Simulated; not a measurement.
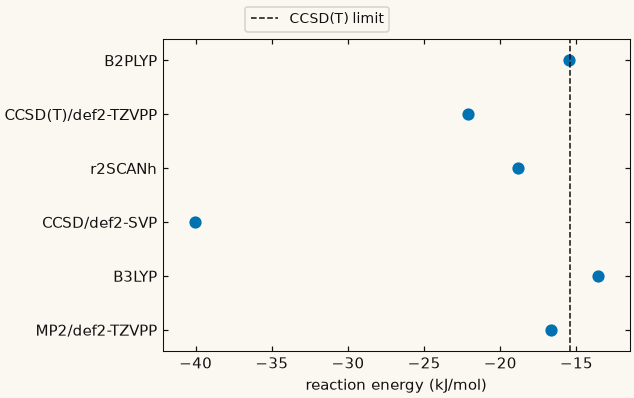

Electronic reaction energy of CHF₃S (FC(F)(F)S) + BH₂OF (OBF) → CHBF₄O (FBOC(F)(F)F) + H₂S (S) (SMILES in brackets) at several levels (functionals in def2-TZVPP unless a basis is named), isolated molecules at PBE0-D4 triple-zeta geometries, minima by their frequencies, no zero-point or thermal terms. The line is frozen-core CCSD(T) at the basis limit (MP2 extrapolated from triple and quadruple zeta, plus CCSD(T) less MP2 in a smaller set). B2PLYP holds a correlation term that converges slowly with the basis, so part of the distance to the limit is basis error. No dispersion term is added to B2PLYP. The distance of CCSD(T)/def2-TZVPP, CCSD/def2-SVP and MP2/def2-TZVPP to the limit includes basis error. The limit lies 6.7 kJ/mol from CCSD(T)/def2-TZVPP, so the line itself is uncertain by a part of that.

What range do the values span, the line included?

Answer. From −40.1 kJ/mol (CCSD/def2-SVP) to −13.6 kJ/mol (B3LYP).

Give the values.

Answer.
| level | kJ/mol | less CCSD(T) limit |
| --- | --- | --- |
| B2PLYP | −15.5 | 0.0 |
| CCSD(T)/def2-TZVPP | −22.1 | −6.7 |
| r2SCANh | −18.8 | −3.4 |
| CCSD/def2-SVP | −40.1 | −24.6 |
| B3LYP | −13.6 | 1.8 |
| MP2/def2-TZVPP | −16.7 | −1.2 |
| CCSD(T) limit | −15.5 | 0.0 |

Note: one conformer of each flexible molecule.
